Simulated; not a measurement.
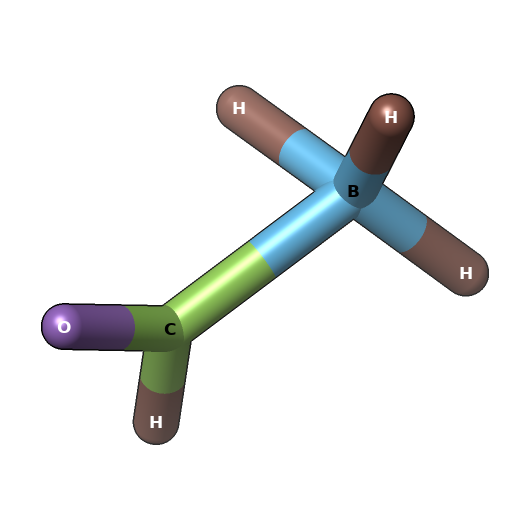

Simulated data, not a measurement (program: the program).

The picture shows a molecular structure as a stick model. Every bond is drawn as one stick, whatever its order.

The species is neutral and a spin doublet.

Give the formula.

Answer. CH4BO, 7 atoms: 1 carbon, 4 hydrogen, 1 boron and 1 oxygen.

How many bonds of each kind are drawn?

Answer. 3 B–H, 1 C–B, 1 C–O, 1 C–H. Sticks follow a distance rule.

Cost: the PBE0-D4/def2-TZVP run behind this (7 atoms in its input) took 41 s (wall time) on 2 threads of Arm Neoverse V1. The host was shared, so the time is rough. The program was a development build.
